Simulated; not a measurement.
# Work function of Ag(111) under Si

PBE in the unnamed code; the work function is that of the covered face.

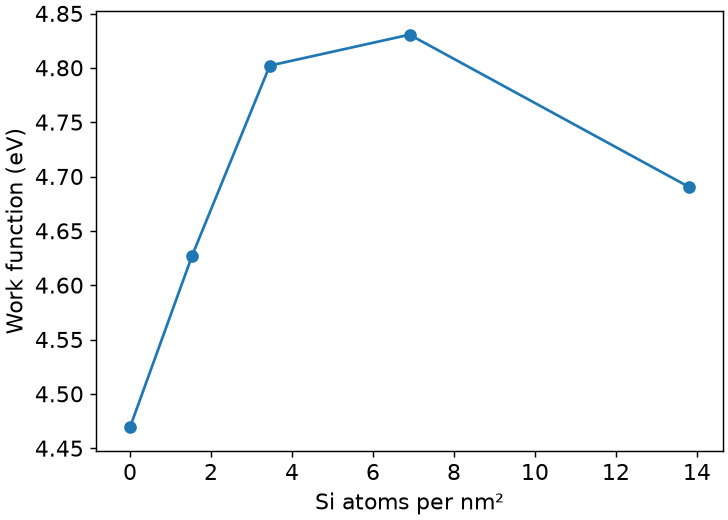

The clean face has 4.47 eV. With Si the work function rises to 4.83 eV at 6.9 per nm², and then falls again to 4.69 eV. Si was placed in fcc hollows in every run. Whether layers this dense form on the real surface, or with other sites, isn't tested.

| Si per nm² | work function (eV) |
| --- | --- |
| 0.00 | 4.47 |
| 1.53 | 4.63 |
| 3.45 | 4.80 |
| 6.90 | 4.83 |
| 13.81 | 4.69 |

Unless a measurement is named, the values are calculated.

Measured cost of this study's runs, whether or not they are used above (unnamed code, PBE, cutoff 420 eV), all on 4 threads of Intel Xeon Platinum 8259CL at 2.50GHz (Skylake/Cascade Lake), shared host:

| run | formula | atoms | k-mesh | wall time |
| --- | --- | --- | --- | --- |
| relaxation of atoms | Ag | 4 | 12×12×1 | 13 s |
| relaxation of atoms | SiAg36 | 37 | 4×4×1 | 7 min |
| relaxation of atoms and DOS | SiAg16 | 17 | 6×6×1 | 1.8 min |
| relaxation of atoms and DOS | SiAg8 | 18 | 6×6×1 | 3.3 min |
| relaxation of atoms | SiAg4 | 5 | 12×12×1 | 18 s |
